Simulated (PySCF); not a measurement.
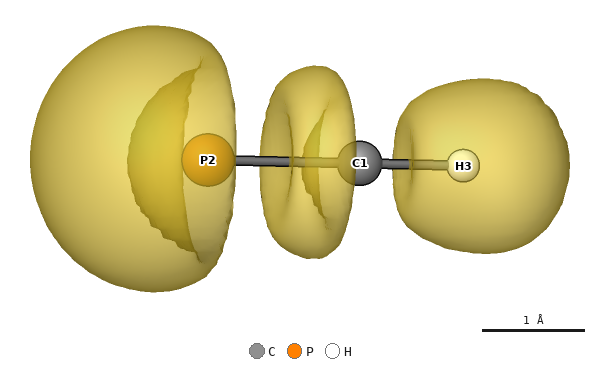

CHP. Isosurface of the ELF at 0.8 (yellow), seen from one side. Core shells and regions of very low density are left out.

Geometry: GFN2-xTB.

The calculation used PySCF, wB97X-D/def2-SVPD, SCF density, gas phase.

### What do the ELF domains correspond to?

The surface consists of one region between bonded C–P atoms (shared pairs), one region around a hydrogen nucleus and one lobe on P, pointing away from the bonds (lone pairs).

Values along some short contacts:
C–P (1.55 Å): the ELF peaks at about 0.85 between the atoms (a covalent bond). C–H (1.06 Å): the ELF climbs to about 1 towards the hydrogen, as it does in any bond to H (an ordinary covalent bond to hydrogen).

Time and hardware: the TDDFT wB97X-D/def2-SVPD run behind this (3 atoms in its input) took 1.2 s on one thread (processor not recorded).
